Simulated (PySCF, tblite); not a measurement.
**C₆H₁₁FGeO₂: geometry, infrared bands and NMR shifts**

Aim: predict the infrared bands and NMR shifts of C₆H₁₁FGeO₂ (`CCO/[C](=C/C(C)=O)[GeH2][F]`).

Computed with tblite 0.8.0 and PySCF 2.14.0, with density-fitted response routines of our own, on a single molecule in the gas phase. Atoms count from 0, in the outputs and in this text.

## Step 1: Starting geometry

21 atoms, charge 0, multiplicity 1; geometry from: force field or distance geometry start.

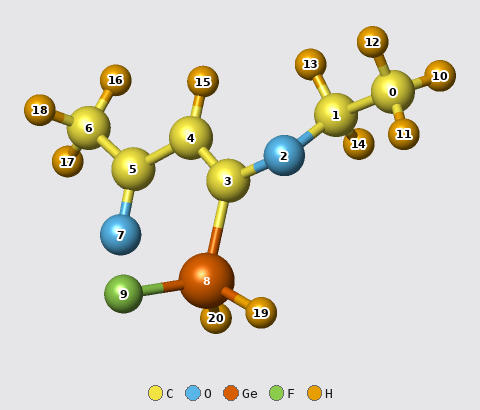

As it starts; carbon yellow, oxygen blue, germanium orange, fluorine green, hydrogen amber, atoms numbered.

## Step 2: Geometry optimisation with GFN2-xTB

Job settings and geometry (Å):

```
{"job": {"kind": "relax", "xc": "GFN2-xTB", "basis": "xTB"}, "charge": 0, "multiplicity": 1}
C      3.498200     0.974800    -0.023100
C      2.034800     0.754200    -0.455300
O      1.457300    -0.231500     0.398400
C      0.103500    -0.542800     0.121500
C     -0.823600     0.400300     0.037900
C     -2.211200    -0.028100    -0.251900
C     -3.329500     0.913600    -0.389200
O     -2.471700    -1.261900    -0.381800
Ge    -0.347300    -2.420800    -0.083400
F     -1.372300    -2.959600     1.241300
H      4.007000     1.481700    -0.882700
H      3.966300     0.022600     0.261300
H      3.469100     1.734000     0.806700
H      1.528200     1.732200    -0.242300
H      1.956000     0.475300    -1.508200
H     -0.567500     1.453200     0.163600
H     -3.007500     1.917700    -0.731900
H     -4.138100     0.501800    -1.065500
H     -3.846500     1.036400     0.599900
H      0.988300    -3.202900     0.073800
H     -0.902600    -2.733100    -1.471400
```

On the command line:

```sh
> OMP_NUM_THREADS=1 python probes_run.py task.json out
```

This one command runs all jobs of the session in turn.

Standard output:

```text
step      E/eV     max force
  0    -904.50724    2.892
  1    -904.77015    2.836
  2    -904.88255    0.664
  3    -904.93523    0.517
  4    -904.99165    0.555
  5    -905.01673    0.395
  6    -905.04774    0.322
  7    -905.06194    0.275
  8    -905.07631    0.265
  9    -905.08951    0.240
 10    -905.10040    0.211
 11    -905.10738    0.160
 12    -905.11335    0.197
 13    -905.12133    0.245
 14    -905.13261    0.298
 15    -905.14531    0.281
 16    -905.15706    0.304
 17    -905.16865    0.302
 18    -905.18026    0.263
 19    -905.19110    0.259
 20    -905.20128    0.278
 21    -905.20928    0.192
 22    -905.21473    0.182
 23    -905.21888    0.215
 24    -905.22322    0.225
 25    -905.22848    0.203
 26    -905.23479    0.173
 27    -905.24238    0.216
 28    -905.25137    0.240
 29    -905.26135    0.265
 30    -905.27170    0.326
 31    -905.28179    0.310
 32    -905.29033    0.243
 33    -905.29742    0.196
 34    -905.30370    0.241
 35    -905.30362    0.395
 36    -905.31420    0.226
 37    -905.31908    0.149
 38    -905.32620    0.183
 39    -905.33110    0.244
 40    -905.33816    0.223
 41    -905.34433    0.165
 42    -905.35006    0.152
 43    -905.35495    0.152
 44    -905.35958    0.184
 45    -905.36224    0.244
 46    -905.36788    0.156
 47    -905.37200    0.122
 48    -905.37520    0.112
 49    -905.37721    0.105
 50    -905.37907    0.091
 51    -905.38040    0.093
 52    -905.38175    0.105
 53    -905.38328    0.142
 54    -905.38521    0.145
 55    -905.38735    0.112
 56    -905.38948    0.107
 57    -905.39134    0.101
 58    -905.39277    0.119
 59    -905.39422    0.124
 60    -905.39566    0.074
 61    -905.39789    0.113
 62    -905.39926    0.144
 63    -905.40131    0.162
 64    -905.40288    0.105
 65    -905.40422    0.068
 66    -905.40512    0.071
 67    -905.40585    0.087
 68    -905.40665    0.076
 69    -905.40758    0.080
 70    -905.40879    0.086
 71    -905.40962    0.079
 72    -905.41062    0.065
 73    -905.41131    0.050
 74    -905.41202    0.070
 75    -905.41280    0.075
 76    -905.41358    0.059
 77    -905.41419    0.048
 78    -905.41469    0.059
 79    -905.41525    0.056
 80    -905.41603    0.064
 81    -905.41724    0.083
 82    -905.41824    0.064
 83    -905.41902    0.070
 84    -905.41992    0.074
 85    -905.42101    0.070
 86    -905.42217    0.084
 87    -905.42312    0.085
 88    -905.42301    0.145
 89    -905.42453    0.069
 90    -905.42513    0.061
 91    -905.42654    0.062
 92    -905.42717    0.060
 93    -905.42807    0.061
 94    -905.42878    0.057
 95    -905.42940    0.050
 96    -905.42997    0.052
 97    -905.43050    0.044
 98    -905.43102    0.080
 99    -905.43147    0.049
100    -905.43185    0.058
101    -905.43214    0.045
102    -905.43245    0.038
103    -905.43280    0.041
104    -905.43316    0.047
105    -905.43352    0.049
106    -905.43396    0.048
107    -905.43454    0.051
108    -905.43527    0.053
109    -905.43595    0.054
110    -905.43647    0.049
111    -905.43691    0.045
112    -905.43737    0.042
113    -905.43798    0.080
114    -905.43877    0.077
115    -905.43964    0.069
116    -905.44030    0.052
117    -905.44067    0.088
118    -905.44119    0.045
119    -905.44155    0.033
120    -905.44191    0.029
121    -905.44209    0.028
122    -905.44226    0.025
123    -905.44238    0.025
124    -905.44250    0.026
125    -905.44261    0.024
126    -905.44270    0.018
127    -905.44277    0.019
128    -905.44282    0.016
129    -905.44287    0.015
130    -905.44292    0.011
131    -905.44296    0.012
132    -905.44299    0.011
133    -905.44301    0.012
134    -905.44304    0.014
135    -905.44307    0.013
136    -905.44311    0.010
137    -905.44314    0.009
```

Relaxation path: (not every step is listed)

```tsv
step	energy from step 0 (eV)	largest force (eV/Å)
0	0.0000	2.8921
1	-0.2629	2.8357
2	-0.3753	0.6638
3	-0.4280	0.5169
4	-0.4844	0.5548
5	-0.5095	0.3954
6	-0.5405	0.3218
7	-0.5547	0.2753
8	-0.5691	0.2648
20	-0.6940	0.2776
32	-0.7831	0.2425
44	-0.8523	0.1844
56	-0.8822	0.1071
68	-0.8994	0.0760
80	-0.9088	0.0643
92	-0.9199	0.0601
104	-0.9259	0.0471
116	-0.9331	0.0520
128	-0.9356	0.0156
132	-0.9357	0.0114
133	-0.9358	0.0120
134	-0.9358	0.0138
135	-0.9358	0.0134
136	-0.9359	0.0104
137	-0.9359	0.0092
```

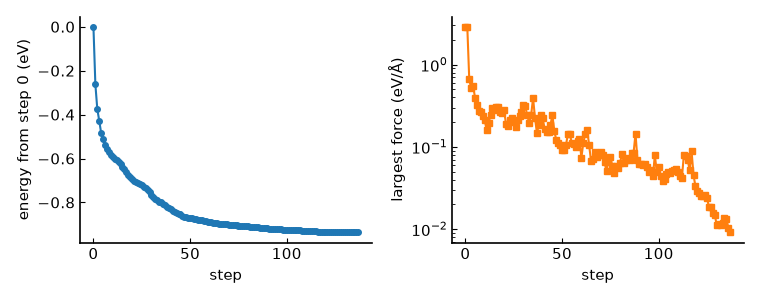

Energy and force, step by step.

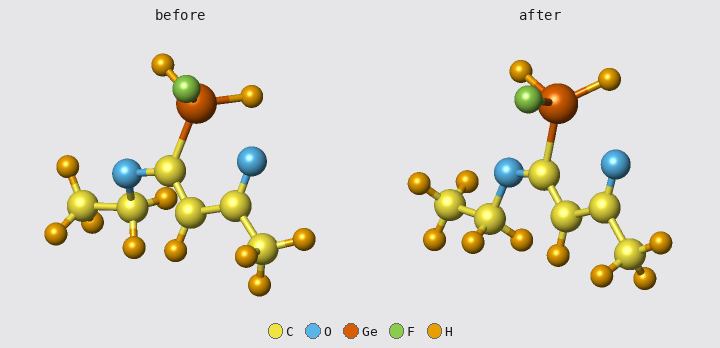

The geometry before (left) and after (right).

Distances of close pairs at the start and the end, largest changes first:

```tsv
bond	before (Å)	after (Å)	change (Å)
O2–C3	1.416	1.328	-0.089
C3–Ge8	1.942	1.998	+0.056
C5–O7	1.268	1.222	-0.046
C6–H17	1.132	1.086	-0.045
C0–H12	1.125	1.087	-0.038
C5–C6	1.468	1.505	+0.037
Ge8–H19	1.556	1.520	-0.036
C6–H18	1.123	1.089	-0.034
```

The final coordinates are the input of the step that follows.

## Step 3: Infrared spectrum with GFN2-xTB

Job settings and geometry (Å):

```
{"job": {"kind": "ir", "xc": "GFN2-xTB", "basis": "xTB"}, "charge": 0, "multiplicity": 1}
C      3.453118     0.860809    -0.059362
C      1.941208     0.959237    -0.161856
O      1.411501    -0.361850    -0.137934
C      0.096781    -0.535956    -0.203220
C     -0.863007     0.398782    -0.315530
C     -2.229245    -0.075958    -0.383219
C     -3.304237     0.968673    -0.520310
O     -2.496366    -1.267530    -0.334742
Ge    -0.289755    -2.487286    -0.011762
F     -0.935241    -2.681099     1.601555
H      3.890333     1.855186    -0.067668
H      3.846720     0.291585    -0.897130
H      3.728782     0.357255     0.863275
H      1.529964     1.529838     0.680335
H      1.644638     1.450589    -1.097576
H     -0.683058     1.462160    -0.365618
H     -3.076883     1.637725    -1.347215
H     -4.269073     0.496022    -0.680922
H     -3.343735     1.559110     0.393580
H      1.086974    -3.097604     0.191322
H     -1.148340    -3.302745    -0.928305
```

Standard output:

```text
mode    cm-1     km/mol
  1      46.5      2.86
  2      59.1      2.99
  3      79.6      2.22
  4      90.1      0.64
  5     111.3      1.11
  6     114.6      3.13
  7     145.8      9.58
  8     167.6      5.74
  9     176.7     23.00
 10     221.3      3.79
 11     279.8      5.82
 12     292.4     22.20
 13     305.6      1.75
 14     430.2      7.63
 15     472.8    104.18
 16     476.0     20.25
 17     529.8     17.16
 18     564.1     20.78
 19     576.3     31.61
 20     626.3     83.52
 21     670.6     14.60
 22     690.6    111.98
 23     787.8     32.01
 24     817.6    210.99
 25     842.8      0.34
 26     903.2     10.93
 27     970.3      2.98
 28     985.1     72.50
 29     996.1     29.11
 30    1071.1     24.94
 31    1121.9     16.15
 32    1136.4     13.40
 33    1154.6    334.04
 34    1213.1     41.92
 35    1242.6      0.87
 36    1324.3     13.07
 37    1327.6     55.87
 38    1368.6     44.69
 39    1403.1     16.56
 40    1450.6     16.27
 41    1457.8     10.34
 42    1473.3      4.99
 43    1475.1      0.96
 44    1488.8      5.04
 45    1565.3    627.36
 46    1690.1    179.35
 47    1861.7    362.77
 48    1981.6    369.44
 49    2898.8     39.42
 50    2920.2     23.46
 51    3020.7      7.01
 52    3031.7      6.62
 53    3052.2     16.95
 54    3052.7     19.29
 55    3055.2     16.50
 56    3061.4      6.14
 57    3071.7     51.10
```

Which atoms move in the most intense modes:

```tsv
cm⁻¹	km/mol	atoms
473	104.2	F9 58 %, Ge8 15 %, C3 14 %
691	112.0	H19 65 %, H20 15 %
818	211.0	H20 52 %, H19 45 %
1155	334.0	O2 19 %, C5 18 %, H15 17 %, C3 14 %
1565	627.4	C3 42 %, C4 34 %, C5 13 %
1690	179.3	C5 50 %, O7 27 %, C3 12 %
1862	362.8	H19 95 %
1982	369.4	H20 95 %
```

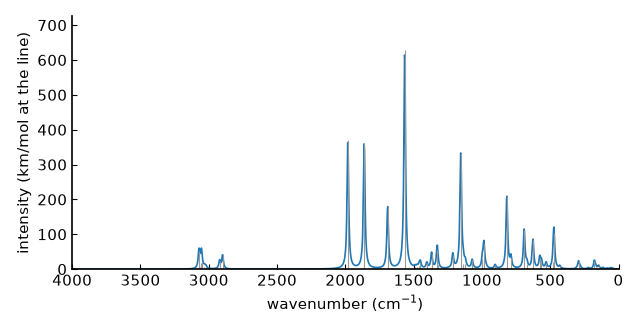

The infrared spectrum from these modes, unscaled. Lines are broadened to a width of 14 cm⁻¹ (Lorentzian).

## Step 4: Nuclear shieldings: PBE0/pcSseg-1

The job, as its differences from that of step 3:

```diff
@@ -1,2 +1,2 @@
-{"job": {"kind": "ir", "xc": "GFN2-xTB", "basis": "xTB"}, "charge": 0, "multiplicity": 1}
+{"job": {"kind": "nmr", "xc": "PBE0", "basis": "pcSseg-1"}, "charge": 0, "multiplicity": 1}
 C      3.453118     0.860809    -0.059362
```

Method: GIAO PBE0/pcSseg-1 NMR shielding, non-relativistic, gas phase.

Standard output:

```text
coarse grid: 81352 points
cycle   1  E = -2561.2396559841  dE =  7.063e-01  |g| = 1.358e+00  |ddm| = 4.240e+00
cycle   2  E = -2560.6241256743  dE =  6.155e-01  |g| = 2.255e+00  |ddm| = 2.933e+00
cycle   3  E = -2561.4581345701  dE = -8.340e-01  |g| = 4.339e-01  |ddm| = 2.387e+00
cycle   4  E = -2561.4905294799  dE = -3.239e-02  |g| = 1.270e-01  |ddm| = 4.309e-01
cycle   5  E = -2561.4926030085  dE = -2.074e-03  |g| = 5.595e-02  |ddm| = 1.327e-01
cycle   6  E = -2561.4931169763  dE = -5.140e-04  |g| = 8.419e-03  |ddm| = 4.381e-02
cycle   7  E = -2561.4931266467  dE = -9.670e-06  |g| = 3.920e-03  |ddm| = 1.006e-02
cycle   8  E = -2561.4931297852  dE = -3.139e-06  |g| = 1.289e-03  |ddm| = 4.299e-03
final grid: 173400 points
cycle   9  E = -2561.4930379352  dE =  8.409e-07  |g| = 2.429e-03  |ddm| = 3.967e-03
cycle  10  E = -2561.4930340131  dE =  3.922e-06  |g| = 4.910e-03  |ddm| = 6.352e-03
cycle  11  E = -2561.4930392031  dE = -5.190e-06  |g| = 1.899e-04  |ddm| = 4.301e-03
cycle  12  E = -2561.4930392086  dE = -5.502e-09  |g| = 3.868e-05  |ddm| = 1.416e-04
cycle  13  E = -2561.4930392089  dE = -2.519e-10  |g| = 1.517e-05  |ddm| = 4.930e-05
converged SCF energy = -2561.4930392089

GIAO shielding tensors (ppm)
atom      isotropic    diamagn.    paramagn.     s11        s22        s33       span
  0 C      170.135     245.521     -75.385    154.753    170.268    185.385     30.633
  1 C      118.182     249.973    -131.791     90.513    100.169    163.864     73.351
  2 O      148.176     402.116    -253.940     41.161    126.169    277.198    236.037
  3 C       -5.332     259.665    -264.997    -98.217    -16.113     98.333    196.550
  4 C       80.582     264.206    -183.624     -6.543     94.024    154.264    160.807
  5 C      -14.545     250.934    -265.478    -93.000    -58.451    107.817    200.818
  6 C      155.430     252.004     -96.574    134.700    140.276    191.314     56.614
  7 O     -208.236     406.099    -614.336   -647.695   -314.400    337.386    985.080
  8 Ge    1343.223    2752.670   -1409.447   1231.626   1349.122   1448.921    217.295
  9 F      422.391     476.782     -54.390    387.387    412.243    467.544     80.158
 10 H       30.529      26.821       3.708     26.196     27.785     37.606     11.411
 11 H       30.052      28.617       1.435     26.135     28.278     35.743      9.608
 12 H       29.943      29.057       0.885     25.956     28.348     35.524      9.568
 13 H       27.847      34.180      -6.333     23.310     28.747     31.483      8.173
 14 H       27.896      33.456      -5.560     23.260     28.822     31.607      8.347
 15 H       25.910      38.136     -12.226     22.177     23.508     32.044      9.867
 16 H       29.405      29.638      -0.233     26.023     29.128     33.065      7.042
 17 H       29.596      27.264       2.332     25.865     28.139     34.785      8.920
 18 H       29.312      29.537      -0.225     26.295     28.342     33.298      7.003
 19 H       26.354      28.894      -2.540     20.043     22.377     36.641     16.598
 20 H       25.439      28.091      -2.653     19.008     21.114     36.194     17.187
```

Wall time 2 min (1 thread of Arm Neoverse N1, shared host); peak memory 1.2 GiB.

Shifts follow as δ = σ(reference) − σ, with reference shieldings (ppm) from runs at the same level and on the same kind of geometry: 1H TMS 31.72, 13C TMS 186.9, 19F CFCl3 170.9, 17O H2O 336.1, 73Ge GeMe4 1331. The references are single molecules in the gas phase, so shifts against H2O, NH3, PH3, H3PO4 or CFCl3 are not on the usual liquid scales and can be off by tens of ppm. Atoms listed in one row are averaged.

```tsv
atoms	environment	σ (ppm)	δ (ppm)
C5	ketone carbonyl carbon	-14.5	201.5
C3	alkene carbon bearing oxygen	-5.3	192.3
C4	β carbon of an enol-ether or enamine type C=C	80.6	106.3
C1	sp3 CH2 bonded to O	118.2	68.7
C6	methyl carbon α to a carbonyl	155.4	31.5
C0	methyl carbon	170.1	16.8
H19, H20	hydrogen on a germanium bonded to C, F	25.90	5.82
H15	hydrogen on a β carbon of an enol-ether or enamine type C=C	25.91	5.81
H13, H14	hydrogen on an sp3 CH2 bonded to O	27.87	3.85
H16, H17, H18	hydrogen on a methyl carbon α to a carbonyl	29.44	2.28
H10, H11, H12	hydrogen on a methyl carbon	30.17	1.54
O7	ketone oxygen	-208.2	544.3
O2	ether oxygen	148.2	187.9
Ge8	germanium bonded to C, F, 2 H	1343	-12
F9	fluorine bonded to Ge	422.4	-251.4
```

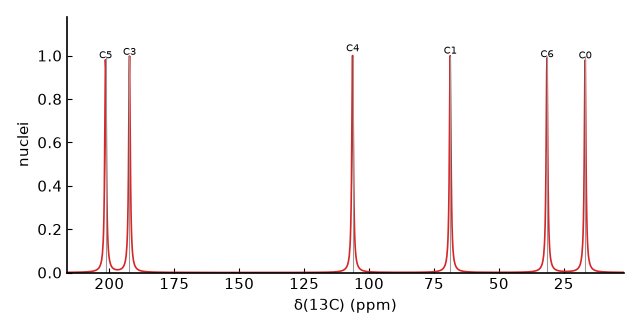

13C lines at the computed shifts, without couplings. Lines are broadened to a width of 0.74 ppm (Lorentzian).

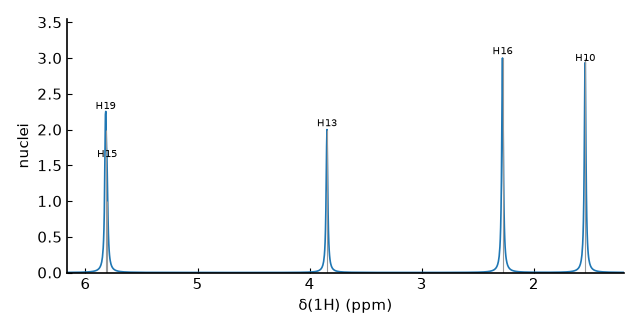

1H lines at the computed shifts, without couplings. Lines are broadened to a width of 0.02 ppm (Lorentzian).

Charges from the same density, by scheme (e):

```tsv
atoms	Mulliken	IAO	Hirshfeld	ESP fit
C0	-0.24	-0.42	-0.12	-0.55
C1	-0.05	-0.05	0.02	0.36
O2	-0.46	-0.29	-0.07	-0.27
C3	-0.05	0.03	0.02	0.14
C4	-0.25	-0.32	-0.12	-0.50
C5	0.23	0.38	0.16	0.69
C6	-0.24	-0.47	-0.12	-0.56
O7	-0.44	-0.43	-0.21	-0.49
Ge8	0.91	0.96	0.41	0.53
F9	-0.51	-0.54	-0.27	-0.32
```

Mulliken charges:

C0 -0.24; C1 -0.05; O2 -0.46; C3 -0.05; C4 -0.25; C5 0.23; C6 -0.24; O7 -0.44; Ge8 0.91; F9 -0.51; H10 0.12; H11 0.13; H12 0.13; H13 0.13; H14 0.12; H15 0.10; H16 0.13; H17 0.14; H18 0.15; H19 -0.05; H20 -0.02

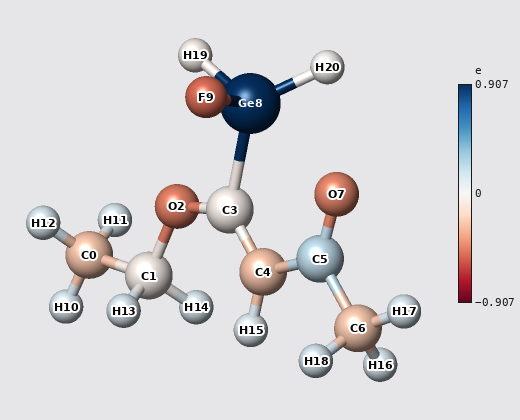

Mulliken charges, as colours on the atoms.

Mayer bond orders: C0–C1 1.07, C1–O2 0.85, O2–C3 1.08, C3–C4 1.58, C4–C5 1.04, C5–C6 1.03, C5–O7 1.82, C3–Ge8 0.74, Ge8–F9 0.80.

## Step 5: Summary of results

| quantity | value |
| --- | --- |
| strongest single infrared mode (GFN2-xTB) | 1565 cm⁻¹, 627 km/mol |
| zero-point energy (GFN2-xTB) | 96.4 kcal/mol |
| 13C shifts against TMS (PBE0/pcSseg-1) | 201.5, 192.3, 106.3, 68.7, 31.5, 16.8 ppm |
| 1H shifts against TMS (PBE0/pcSseg-1, means over atoms taken as alike) | 5.82, 5.81, 3.85, 2.28, 1.54 ppm |
| 17O shifts against H2O (PBE0/pcSseg-1) | 544.3, 187.9 ppm |
| 73Ge shifts against GeMe4 (PBE0/pcSseg-1) | -12 ppm |
| 19F shifts against CFCl3 (PBE0/pcSseg-1) | -251.4 ppm |

In words: Over 137 steps the energy fell by 0.936 eV; of the close pairs, O2–C3 changed most, 1.416 to 1.328 Å. All 57 modes are real, so the xTB geometry is a minimum. The strongest single mode, at 1565 cm⁻¹, moves mainly C3 and C4. GFN2-xTB is a fitted tight-binding method: band positions and strengths are rough. Its intensities can rank the bands wrongly. C5 (ketone carbonyl carbon) lies farthest downfield among carbon, at 201.5 ppm; the double bond to the heteroatom, with no lone-pair donor beside it, deshields it most. At PBE0/pcSseg-1: The largest span, 985 ppm, is at O7, where the paramagnetic term is -614 ppm. Spin-orbit coupling is left out, which matters for shieldings and couplings at and beside the heavy atoms.
